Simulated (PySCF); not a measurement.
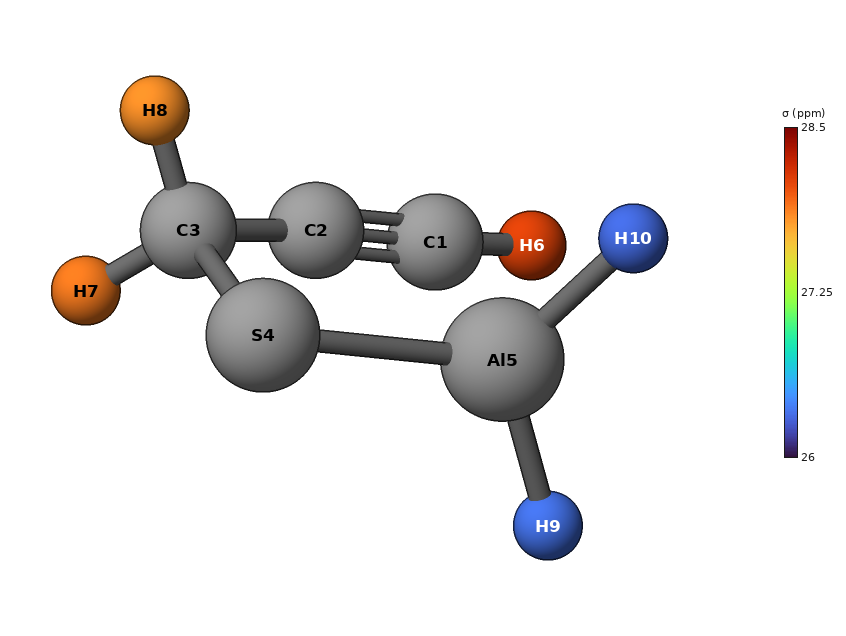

Atoms are coloured by their isotropic NMR shieldings (H only, the others grey). Computed geometry: PBE0-D3(BJ)/def2-SVP optimisation. No frequency run is at hand to confirm it as a minimum. Level of theory: GIAO PBE0/cc-pVTZ NMR shielding, non-relativistic, gas phase (PySCF 2.14.0).

Question: Which H atom is the most shielded (lowest chemical shift)?

Answer: H6 (28.08 ppm).

Question: Which H atom is the least shielded (highest chemical shift)?

Answer: H10 (26.33 ppm).

Question: How wide is the range of H shifts?

Answer: 1.75 ppm.

Give the isotropic NMR shieldings of the H atoms atom by atom.

```csv
atom,σ (ppm)
H6,28.08
H7,27.88
H8,27.82
H9,26.35
H10,26.33
```

Timing: the PBE0/cc-pVTZ NMR shielding run behind this (10 atoms in its input) needed 28 s of wall time on one thread of Arm Neoverse V1, with a peak memory of 0.98 GiB. The host was shared, so the time is rough.
